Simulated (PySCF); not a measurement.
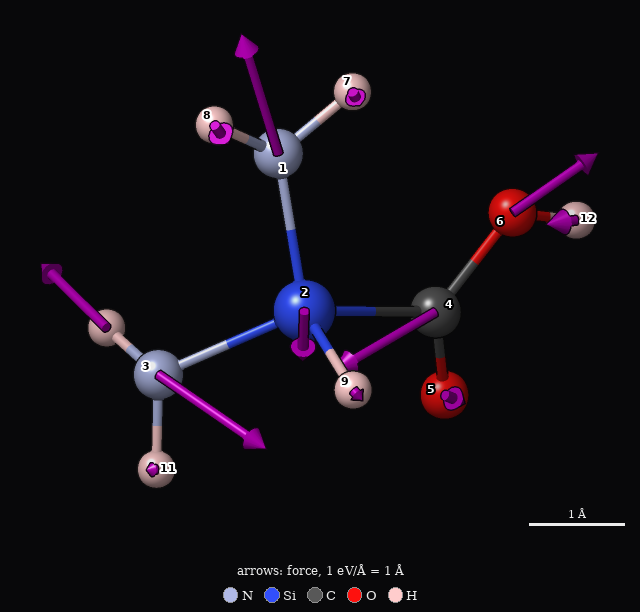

Starting geometry of CH$_{6}$N$_{2}$O$_{2}$Si with the computed forces as purple arrows. Style: ball-and-stick. Shown at a tilt.

The start comes from GFN2-xTB. Its atoms were then displaced at random by about 0.01 Å.

These are results of PySCF, PBE0-D3(BJ)/def2-SVP geometry optimisation, gas phase, not measurements. 

**What follows when this structure is relaxed?**

It isn't relaxed: the largest force vector, on an N atom, is 1.64 eV/Å. The final displacements have little in common with the starting forces (cosine between the two patterns 0.16). The atom that moves furthest after the best rigid fit is an H atom (0.22 Å). By element the largest moves are H 0.22 Å, N 0.10 Å, O 0.05 Å, C 0.04 Å, Si 0.04 Å. Near-neighbour distances that change, for instance: C–Si 1.959 → 1.931 Å, H–N 0.988 → 1.014 Å, C–O 1.324 → 1.349 Å, N–Si 1.694 → 1.716 Å. Bond angles that change, for instance: H–N–H 107.7° → 112.5°, N–Si–N 105.6° → 110.0°, Si–N–H 119.1° → 122.3°. The energy falls by 10.2 kJ/mol in 14 geometry steps.

The PBE0-D3(BJ)/def2-SVP geometry optimisation behind this (12 atoms in its input) took 69 s (wall time) on one thread of Arm Neoverse V2, with a peak memory of 0.5 GiB. The host was shared, so the time is rough.
